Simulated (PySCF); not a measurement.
**B2H7PSi: NMR shifts at several levels of theory**

How much do the NMR shifts of B2H7PSi (`BP(B)[SiH3]`) depend on the level of theory, and what does each level cost?

The runs use PySCF 2.14.0, with density-fitted response routines of our own; the level of theory stands in each step. All values are computed, except where a source is named. Atoms are numbered from 0 throughout.

### 1 The molecule as given

11 atoms, charge 0, multiplicity 1; geometry from: GFN2-xTB. The atoms were then displaced at random by about 0.01 Å, so the start is not that level's minimum.

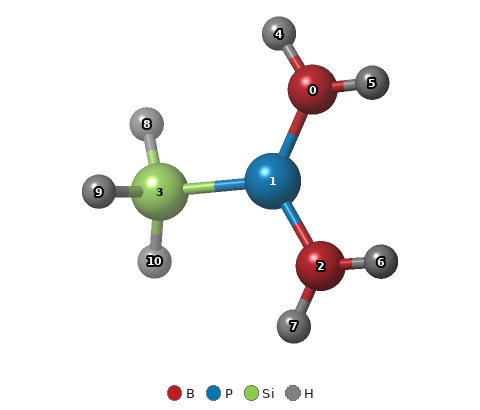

As it starts; boron red, phosphorus blue, silicon green, hydrogen grey, atoms numbered.

### 2 Optimising the geometry at PBE0-D3(BJ)/def2-SVP

What the job is given:

```
{"job": {"xc": "PBE0", "basis": "def2-SVP", "d3": "d3bj", "grid": 1, "shake": 0.01, "kind": "geom"}, "charge": 0, "multiplicity": 1}
B     -0.105580     1.970740     0.093750
P      0.253290     0.230100    -0.053300
B      1.950680    -0.350320    -0.031200
Si    -1.361700    -1.244310    -0.064590
H     -1.245270     2.337670     0.108790
H      0.746090     2.774160     0.137870
H      2.849250     0.431290     0.025460
H      2.206760    -1.490790    -0.066060
H     -2.565690    -0.611910    -0.657670
H     -1.715900    -1.660150     1.321540
H     -0.973830    -2.412310    -0.830260
```

Command:

```
$ OMP_NUM_THREADS=1 python probes_run.py task.json out
```

One launch serves the whole session: the jobs run in the order shown.

Standard output:

```text
step   0  E = -684.15978127  max force = 0.019658
step   1  E = -684.16542723  max force = 0.002109
step   2  E = -684.16547875  max force = 0.000676
step   3  E = -684.16548840  max force = 0.000379
optimisation converged
```

Run time: 22 s. Hardware: 1 thread of Arm Neoverse N1, shared host; peak memory 0.41 GiB.

The steps of the relaxation:

| step | energy from step 0 (eV) | largest force component (eV/Å) |
| --- | --- | --- |
| 0 | 0.0000 | 1.0109 |
| 1 | -0.1536 | 0.1084 |
| 2 | -0.1550 | 0.0348 |
| 3 | -0.1553 | 0.0195 |

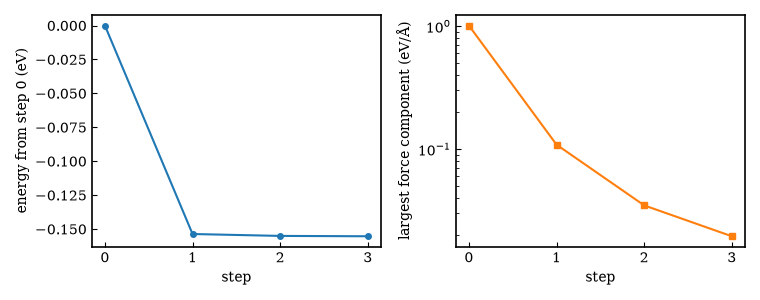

Energy and force, step by step.

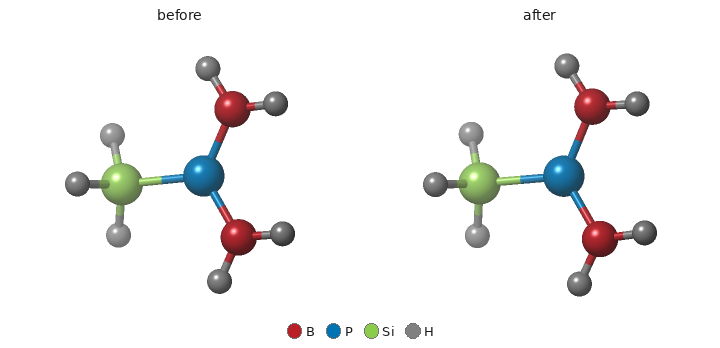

The geometry before (left) and after (right).

Distances of close pairs at the start and the end, largest changes first:

| bond | before (Å) | after (Å) | change (Å) |
| --- | --- | --- | --- |
| B0–P1 | 1.783 | 1.840 | +0.057 |
| P1–Si3 | 2.187 | 2.238 | +0.051 |
| P1–B2 | 1.794 | 1.840 | +0.046 |
| Si3–H10 | 1.449 | 1.491 | +0.042 |
| B2–H7 | 1.169 | 1.205 | +0.036 |
| B0–H5 | 1.172 | 1.205 | +0.033 |
| B2–H6 | 1.192 | 1.205 | +0.013 |
| B0–H4 | 1.197 | 1.206 | +0.008 |

The end geometry stands in the next job.

| at the end point | value |
| --- | --- |
| rotational constants (GHz, main isotopes) | 6.187, 3.003, 2.072 |
| dipole moment (D) | 1.09 |

### 3 NMR shieldings: PBE0/pcSseg-2

What the job is given:

```
{"job": {"kind": "nmr", "xc": "PBE0", "basis": "pcSseg-2", "pop": false}, "charge": 0, "multiplicity": 1}
B      0.008778     2.017330     0.201551
P      0.412193     0.227637     0.055820
B      2.155310    -0.361905     0.073069
Si    -1.259281    -1.260546     0.067393
H     -1.141428     2.376335     0.246162
H      0.928714     2.794845     0.237167
H      3.021081     0.475870     0.109878
H      2.397662    -1.541746     0.035468
H     -2.453550    -0.606701    -0.540832
H     -1.582007    -1.695769     1.458345
H     -0.843115    -2.444449    -0.737714
```

Level: GIAO PBE0/pcSseg-2 NMR shielding, non-relativistic, gas phase.

Standard output:

```text
coarse grid: 9760 points
cycle   1  E = -684.4157471368  dE = -8.515e-02  |g| = 2.179e-01  |ddm| = 2.228e+00
cycle   2  E = -684.4192577820  dE = -3.511e-03  |g| = 1.787e-01  |ddm| = 3.878e-01
cycle   3  E = -684.4291063015  dE = -9.849e-03  |g| = 3.763e-02  |ddm| = 2.224e-01
cycle   4  E = -684.4295535829  dE = -4.473e-04  |g| = 9.340e-03  |ddm| = 4.208e-02
cycle   5  E = -684.4295788498  dE = -2.527e-05  |g| = 3.681e-03  |ddm| = 1.339e-02
cycle   6  E = -684.4295824529  dE = -3.603e-06  |g| = 5.442e-04  |ddm| = 3.630e-03
final grid: 83872 points
cycle   7  E = -684.4433968310  dE = -5.512e-05  |g| = 3.659e-03  |ddm| = 2.258e-02
cycle   8  E = -684.4433967070  dE =  1.240e-07  |g| = 3.706e-03  |ddm| = 6.113e-03
cycle   9  E = -684.4434007121  dE = -4.005e-06  |g| = 4.928e-04  |ddm| = 3.534e-03
cycle  10  E = -684.4434007832  dE = -7.109e-08  |g| = 1.367e-04  |ddm| = 6.230e-04
cycle  11  E = -684.4434007888  dE = -5.629e-09  |g| = 1.828e-05  |ddm| = 1.588e-04
cycle  12  E = -684.4434007889  dE = -7.640e-11  |g| = 1.127e-05  |ddm| = 2.889e-05
converged SCF energy = -684.4434007889

GIAO shielding tensors (ppm)
atom      isotropic    diamagn.    paramagn.     s11        s22        s33       span
  0 B       22.606     193.411    -170.805    -56.020     -7.670    131.509    187.529
  1 P      313.862     973.919    -660.057     70.777    400.598    470.211    399.434
  2 B       22.773     193.309    -170.536    -55.948     -7.777    132.044    187.992
  3 Si     419.905     879.350    -459.445    399.871    411.305    448.540     48.669
  4 H       23.544      29.814      -6.269     16.502     26.106     28.025     11.523
  5 H       23.474      29.599      -6.126     16.826     26.153     27.441     10.615
  6 H       23.458      29.518      -6.059     16.778     26.126     27.470     10.691
  7 H       23.541      29.631      -6.090     16.512     26.104     28.007     11.495
  8 H       26.710      29.235      -2.526     23.605     25.102     31.422      7.816
  9 H       26.654      28.814      -2.161     23.584     24.751     31.625      8.041
 10 H       26.706      29.113      -2.407     23.617     25.056     31.445      7.828
```

Wall time 44 s (1 thread of Arm Neoverse N1, shared host); peak memory 1 GiB.

The references, computed at this level on geometries of the same kind, shield at (ppm): 1H TMS 31.25, 29Si TMS 341.3, 31P H3PO4 296.6, 11B BF3·OEt2 99.1. Their shielding less the atom's gives the shift. The references are single molecules in the gas phase, so shifts against H2O, NH3, PH3, H3PO4 or CFCl3 are not on the usual liquid scales and can be off by tens of ppm. Atoms listed in one row are averaged.

| atoms | environment | σ (ppm) | δ (ppm) |
| --- | --- | --- | --- |
| H4, H5, H6, H7 | hydrogen on a boron bonded to P | 23.50 | 7.74 |
| H8, H9, H10 | hydrogen on a silicon bonded to P | 26.69 | 4.56 |
| B0, B2 | boron bonded to P, 2 H | 22.7 | 76.4 |
| P1 | phosphorus bonded to 2 B, Si | 313.9 | -17.3 |
| Si3 | silicon bonded to P, 3 H | 419.9 | -78.6 |

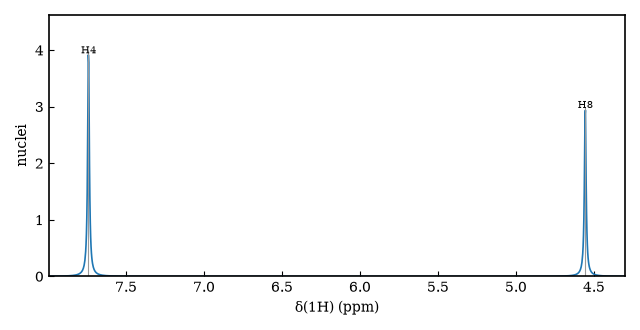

1H lines at the computed shifts, without couplings. Lines are broadened to a width of 0.01 ppm (Lorentzian).

### 4 Nuclear shieldings: mPW1PW91/pcSseg-2

Same as in step 3 but for these lines:

```diff
@@ -1,2 +1,2 @@
-{"job": {"kind": "nmr", "xc": "PBE0", "basis": "pcSseg-2", "pop": false}, "charge": 0, "multiplicity": 1}
+{"job": {"kind": "nmr", "xc": "mPW1PW91", "basis": "pcSseg-2", "pop": false}, "charge": 0, "multiplicity": 1}
 B      0.008778     2.017330     0.201551
```

Method: GIAO mPW1PW91/pcSseg-2 NMR shielding, non-relativistic, gas phase.

Standard output:

```text
coarse grid: 9760 points
cycle   1  E = -684.7666262181  dE = -8.762e-02  |g| = 2.123e-01  |ddm| = 2.223e+00
cycle   2  E = -684.7704661159  dE = -3.840e-03  |g| = 1.741e-01  |ddm| = 3.872e-01
cycle   3  E = -684.7799174853  dE = -9.451e-03  |g| = 3.622e-02  |ddm| = 2.162e-01
cycle   4  E = -684.7803287745  dE = -4.113e-04  |g| = 9.328e-03  |ddm| = 4.022e-02
cycle   5  E = -684.7803540379  dE = -2.526e-05  |g| = 3.549e-03  |ddm| = 1.324e-02
cycle   6  E = -684.7803573398  dE = -3.302e-06  |g| = 5.300e-04  |ddm| = 3.436e-03
final grid: 83872 points
cycle   7  E = -684.7927119607  dE = -4.684e-05  |g| = 3.280e-03  |ddm| = 2.337e-02
cycle   8  E = -684.7927117235  dE =  2.372e-07  |g| = 3.391e-03  |ddm| = 5.651e-03
cycle   9  E = -684.7927151211  dE = -3.398e-06  |g| = 4.019e-04  |ddm| = 3.238e-03
cycle  10  E = -684.7927151714  dE = -5.029e-08  |g| = 1.169e-04  |ddm| = 5.281e-04
cycle  11  E = -684.7927151756  dE = -4.207e-09  |g| = 2.347e-05  |ddm| = 1.426e-04
cycle  12  E = -684.7927151757  dE = -1.633e-10  |g| = 8.527e-06  |ddm| = 3.008e-05
converged SCF energy = -684.7927151757

GIAO shielding tensors (ppm)
atom      isotropic    diamagn.    paramagn.     s11        s22        s33       span
  0 B       23.056     193.982    -170.925    -55.481     -6.459    131.108    186.589
  1 P      313.254     974.287    -661.033     72.411    400.164    467.187    394.776
  2 B       23.218     193.893    -170.675    -55.409     -6.561    131.625    187.035
  3 Si     417.738     879.505    -461.767    398.179    408.921    446.115     47.936
  4 H       23.652      29.894      -6.242     16.658     26.184     28.114     11.456
  5 H       23.576      29.652      -6.076     16.964     26.227     27.538     10.573
  6 H       23.561      29.570      -6.009     16.917     26.200     27.566     10.649
  7 H       23.649      29.704      -6.055     16.668     26.183     28.096     11.428
  8 H       26.781      29.336      -2.554     23.689     25.182     31.473      7.784
  9 H       26.724      28.911      -2.186     23.661     24.834     31.679      8.018
 10 H       26.778      29.210      -2.433     23.701     25.136     31.496      7.796
```

Wall time 43 s (1 thread of Arm Neoverse N1, shared host); peak memory 1.1 GiB.

Key values: δ B0 76.0, P1 -18.3, Si3 -77.7, H4 7.68, H8 4.53 ppm (means over like atoms).

### 5 Shielding tensors: WP04/pcSseg-2

Same as in step 4 but for these lines:

```diff
@@ -1,2 +1,2 @@
-{"job": {"kind": "nmr", "xc": "mPW1PW91", "basis": "pcSseg-2", "pop": false}, "charge": 0, "multiplicity": 1}
+{"job": {"kind": "nmr", "xc": "WP04", "basis": "pcSseg-2", "pop": false}, "charge": 0, "multiplicity": 1}
 B      0.008778     2.017330     0.201551
```

With the program's defaults for keys left out, this is: GIAO WP04/pcSseg-2 NMR shielding, non-relativistic, gas phase.

Standard output:

```text
coarse grid: 9760 points
cycle   1  E = -693.3120426164  dE = -1.630e-01  |g| = 3.099e-01  |ddm| = 2.253e+00
cycle   2  E = -693.3160756328  dE = -4.033e-03  |g| = 2.672e-01  |ddm| = 6.088e-01
cycle   3  E = -693.3386613524  dE = -2.259e-02  |g| = 6.395e-02  |ddm| = 3.401e-01
cycle   4  E = -693.3398651777  dE = -1.204e-03  |g| = 1.530e-02  |ddm| = 7.161e-02
cycle   5  E = -693.3399120230  dE = -4.685e-05  |g| = 6.586e-03  |ddm| = 2.068e-02
cycle   6  E = -693.3399266840  dE = -1.466e-05  |g| = 1.412e-03  |ddm| = 7.320e-03
cycle   7  E = -693.3399271948  dE = -5.108e-07  |g| = 2.386e-04  |ddm| = 1.237e-03
final grid: 83872 points
cycle   8  E = -693.3579409025  dE = -7.546e-05  |g| = 3.288e-03  |ddm| = 2.838e-02
cycle   9  E = -693.3579418963  dE = -9.938e-07  |g| = 2.462e-03  |ddm| = 5.089e-03
cycle  10  E = -693.3579436992  dE = -1.803e-06  |g| = 5.662e-04  |ddm| = 2.539e-03
cycle  11  E = -693.3579437788  dE = -7.966e-08  |g| = 3.134e-04  |ddm| = 8.446e-04
cycle  12  E = -693.3579438099  dE = -3.111e-08  |g| = 6.163e-05  |ddm| = 3.357e-04
cycle  13  E = -693.3579438113  dE = -1.352e-09  |g| = 1.939e-05  |ddm| = 7.822e-05
cycle  14  E = -693.3579438114  dE = -1.223e-10  |g| = 5.333e-06  |ddm| = 2.055e-05
converged SCF energy = -693.3579438114

GIAO shielding tensors (ppm)
atom      isotropic    diamagn.    paramagn.     s11        s22        s33       span
  0 B       19.927     193.479    -173.551    -58.259     -3.296    121.337    179.596
  1 P      298.079     977.576    -679.497     93.620    378.363    422.255    328.635
  2 B       20.079     193.305    -173.225    -58.160     -3.333    121.730    179.890
  3 Si     395.148     881.398    -486.249    379.435    384.356    421.655     42.220
  4 H       24.898      30.795      -5.897     18.443     27.118     29.134     10.691
  5 H       24.791      30.364      -5.572     18.652     27.080     28.642      9.990
  6 H       24.779      30.270      -5.491     18.613     27.055     28.670     10.056
  7 H       24.897      30.553      -5.656     18.452     27.123     29.117     10.666
  8 H       27.655      30.193      -2.538     24.731     26.118     32.116      7.385
  9 H       27.567      29.682      -2.116     24.667     25.771     32.262      7.596
 10 H       27.648      30.014      -2.366     24.740     26.071     32.133      7.393
```

It took 46 s on 1 thread of Arm Neoverse N1, shared host; peak memory 1.1 GiB.

This run: δ B0 74.2, P1 -10.3, Si3 -67.2, H4 6.77, H8 3.99 ppm (means over like atoms).

### 6 NMR shieldings: B97-2/pcSseg-2

Same as in step 5 but for these lines:

```diff
@@ -1,2 +1,2 @@
-{"job": {"kind": "nmr", "xc": "WP04", "basis": "pcSseg-2", "pop": false}, "charge": 0, "multiplicity": 1}
+{"job": {"kind": "nmr", "xc": "B97-2", "basis": "pcSseg-2", "pop": false}, "charge": 0, "multiplicity": 1}
 B      0.008778     2.017330     0.201551
```

Method: GIAO B97-2/pcSseg-2 NMR shielding, non-relativistic, gas phase.

Standard output:

```text
coarse grid: 9760 points
cycle   1  E = -684.7727102912  dE = -9.690e-02  |g| = 2.033e-01  |ddm| = 2.239e+00
cycle   2  E = -684.7758054087  dE = -3.095e-03  |g| = 1.790e-01  |ddm| = 4.068e-01
cycle   3  E = -684.7863924184  dE = -1.059e-02  |g| = 3.479e-02  |ddm| = 2.275e-01
cycle   4  E = -684.7867655853  dE = -3.732e-04  |g| = 1.025e-02  |ddm| = 3.975e-02
cycle   5  E = -684.7867969963  dE = -3.141e-05  |g| = 3.248e-03  |ddm| = 1.375e-02
cycle   6  E = -684.7867998481  dE = -2.852e-06  |g| = 6.209e-04  |ddm| = 3.251e-03
final grid: 83872 points
cycle   7  E = -684.7976774054  dE = -6.935e-05  |g| = 4.764e-03  |ddm| = 2.874e-02
cycle   8  E = -684.7976770517  dE =  3.538e-07  |g| = 3.858e-03  |ddm| = 7.031e-03
cycle   9  E = -684.7976816656  dE = -4.614e-06  |g| = 1.135e-03  |ddm| = 4.567e-03
cycle  10  E = -684.7976820124  dE = -3.469e-07  |g| = 1.381e-04  |ddm| = 1.125e-03
cycle  11  E = -684.7976820178  dE = -5.422e-09  |g| = 4.358e-05  |ddm| = 1.950e-04
cycle  12  E = -684.7976820185  dE = -6.333e-10  |g| = 1.688e-05  |ddm| = 5.691e-05
converged SCF energy = -684.7976820185

GIAO shielding tensors (ppm)
atom      isotropic    diamagn.    paramagn.     s11        s22        s33       span
  0 B       27.531     193.728    -166.197    -48.148     -0.336    131.078    179.227
  1 P      326.698     974.588    -647.890     98.509    410.515    471.070    372.561
  2 B       27.694     193.615    -165.921    -48.076     -0.426    131.583    179.659
  3 Si     423.737     879.564    -455.827    404.864    415.099    451.248     46.384
  4 H       23.874      30.032      -6.158     17.090     26.314     28.217     11.127
  5 H       23.791      29.766      -5.975     17.350     26.356     27.668     10.318
  6 H       23.777      29.681      -5.904     17.303     26.329     27.697     10.394
  7 H       23.871      29.834      -5.963     17.100     26.314     28.199     11.099
  8 H       26.908      29.480      -2.572     23.835     25.323     31.566      7.731
  9 H       26.844      29.044      -2.200     23.795     24.971     31.766      7.971
 10 H       26.904      29.347      -2.443     23.846     25.276     31.589      7.743
```

It took 44 s on 1 thread of Arm Neoverse N1, shared host; peak memory 1.3 GiB.

Key values: δ B0 72.5, P1 -23.5, Si3 -76.1, H4 7.53, H8 4.47 ppm (means over like atoms).

### 7 Shielding tensors: BHandHLYP/pcSseg-2

Same as in step 6 but for these lines:

```diff
@@ -1,2 +1,2 @@
-{"job": {"kind": "nmr", "xc": "B97-2", "basis": "pcSseg-2", "pop": false}, "charge": 0, "multiplicity": 1}
+{"job": {"kind": "nmr", "xc": "BHandHLYP", "basis": "pcSseg-2", "pop": false}, "charge": 0, "multiplicity": 1}
 B      0.008778     2.017330     0.201551
```

Method: GIAO BHandHLYP/pcSseg-2 NMR shielding, non-relativistic, gas phase.

Standard output:

```text
coarse grid: 9760 points
cycle   1  E = -684.7177742238  dE = -5.770e-02  |g| = 2.147e-01  |ddm| = 2.179e+00
cycle   2  E = -684.7341791661  dE = -1.640e-02  |g| = 9.617e-02  |ddm| = 3.189e-01
cycle   3  E = -684.7366292622  dE = -2.450e-03  |g| = 3.641e-02  |ddm| = 1.347e-01
cycle   4  E = -684.7370447643  dE = -4.155e-04  |g| = 5.374e-03  |ddm| = 3.805e-02
cycle   5  E = -684.7370534030  dE = -8.639e-06  |g| = 1.795e-03  |ddm| = 7.471e-03
final grid: 83872 points
cycle   6  E = -684.7459476744  dE = -1.637e-05  |g| = 1.230e-03  |ddm| = 1.399e-02
cycle   7  E = -684.7459478987  dE = -2.244e-07  |g| = 6.279e-04  |ddm| = 1.847e-03
cycle   8  E = -684.7459479846  dE = -8.587e-08  |g| = 1.729e-04  |ddm| = 6.534e-04
cycle   9  E = -684.7459479932  dE = -8.582e-09  |g| = 4.704e-05  |ddm| = 2.206e-04
cycle  10  E = -684.7459479938  dE = -6.041e-10  |g| = 7.846e-06  |ddm| = 5.530e-05
converged SCF energy = -684.7459479938

GIAO shielding tensors (ppm)
atom      isotropic    diamagn.    paramagn.     s11        s22        s33       span
  0 B       26.574     191.950    -165.376    -53.319      0.909    132.132    185.452
  1 P      323.810     973.546    -649.736     86.723    417.006    467.703    380.980
  2 B       26.718     191.852    -165.134    -53.260      0.820    132.595    185.855
  3 Si     421.827     877.848    -456.021    404.688    413.446    447.347     42.659
  4 H       24.042      30.032      -5.991     17.278     26.373     28.474     11.195
  5 H       23.969      29.764      -5.795     17.497     26.381     28.030     10.534
  6 H       23.954      29.687      -5.734     17.450     26.353     28.058     10.609
  7 H       24.038      29.851      -5.814     17.286     26.372     28.455     11.169
  8 H       27.078      29.350      -2.272     23.971     25.464     31.800      7.829
  9 H       27.024      28.913      -1.889     23.886     25.160     32.027      8.142
 10 H       27.075      29.228      -2.153     23.980     25.418     31.825      7.845
```

Run time: 43 s. Hardware: 1 thread of Arm Neoverse N1, shared host; peak memory 1.1 GiB.

Key values: δ B0 76.9, P1 -20.2, Si3 -76.1, H4 7.45, H8 4.39 ppm (means over like atoms).

### 8 NMR shieldings: CAM-B3LYP/pcSseg-2

Same as in step 7 but for these lines:

```diff
@@ -1,2 +1,2 @@
-{"job": {"kind": "nmr", "xc": "BHandHLYP", "basis": "pcSseg-2", "pop": false}, "charge": 0, "multiplicity": 1}
+{"job": {"kind": "nmr", "xc": "CAM-B3LYP", "basis": "pcSseg-2", "pop": false}, "charge": 0, "multiplicity": 1}
 B      0.008778     2.017330     0.201551
```

With the program's defaults for keys left out, this is: GIAO CAM-B3LYP/pcSseg-2 NMR shielding, non-relativistic, gas phase.

Standard output:

```text
coarse grid: 9760 points
cycle   1  E = -684.7192036287  dE = -5.898e-02  |g| = 2.123e-01  |ddm| = 2.192e+00
cycle   2  E = -684.7328789411  dE = -1.368e-02  |g| = 1.064e-01  |ddm| = 3.013e-01
cycle   3  E = -684.7355388638  dE = -2.660e-03  |g| = 3.138e-02  |ddm| = 1.259e-01
cycle   4  E = -684.7358314341  dE = -2.926e-04  |g| = 5.207e-03  |ddm| = 3.357e-02
cycle   5  E = -684.7358403862  dE = -8.952e-06  |g| = 1.992e-03  |ddm| = 8.216e-03
final grid: 83872 points
cycle   6  E = -684.7484306030  dE = -2.586e-05  |g| = 1.678e-03  |ddm| = 1.517e-02
cycle   7  E = -684.7484309719  dE = -3.689e-07  |g| = 9.151e-04  |ddm| = 2.373e-03
cycle   8  E = -684.7484311581  dE = -1.861e-07  |g| = 2.082e-04  |ddm| = 8.346e-04
cycle   9  E = -684.7484311697  dE = -1.159e-08  |g| = 6.799e-05  |ddm| = 2.636e-04
cycle  10  E = -684.7484311707  dE = -1.021e-09  |g| = 7.664e-06  |ddm| = 7.495e-05
cycle  11  E = -684.7484311707  dE = -4.377e-11  |g| = 4.039e-06  |ddm| = 2.444e-05
converged SCF energy = -684.7484311707

GIAO shielding tensors (ppm)
atom      isotropic    diamagn.    paramagn.     s11        s22        s33       span
  0 B       17.529     191.743    -174.214    -66.502    -11.558    130.646    197.148
  1 P      298.542     973.561    -675.019     48.150    393.064    454.411    406.261
  2 B       17.691     191.635    -173.943    -66.434    -11.652    131.161    197.595
  3 Si     409.667     878.522    -468.855    389.389    401.133    438.480     49.091
  4 H       23.677      29.833      -6.156     16.502     26.283     28.245     11.743
  5 H       23.634      29.637      -6.003     16.850     26.302     27.751     10.901
  6 H       23.619      29.562      -5.944     16.802     26.274     27.779     10.977
  7 H       23.672      29.664      -5.992     16.510     26.281     28.226     11.717
  8 H       26.892      29.130      -2.238     23.825     25.306     31.544      7.719
  9 H       26.844      28.709      -1.865     23.783     24.991     31.759      7.976
 10 H       26.888      29.017      -2.129     23.837     25.259     31.568      7.731
```

It took 59 s on 1 thread of Arm Neoverse N1, shared host; peak memory 1.3 GiB.

Key values: δ B0 80.3, P1 -14.8, Si3 -80.7, H4 7.69, H8 4.46 ppm (means over like atoms).

(Continued in part 2 of 2.)
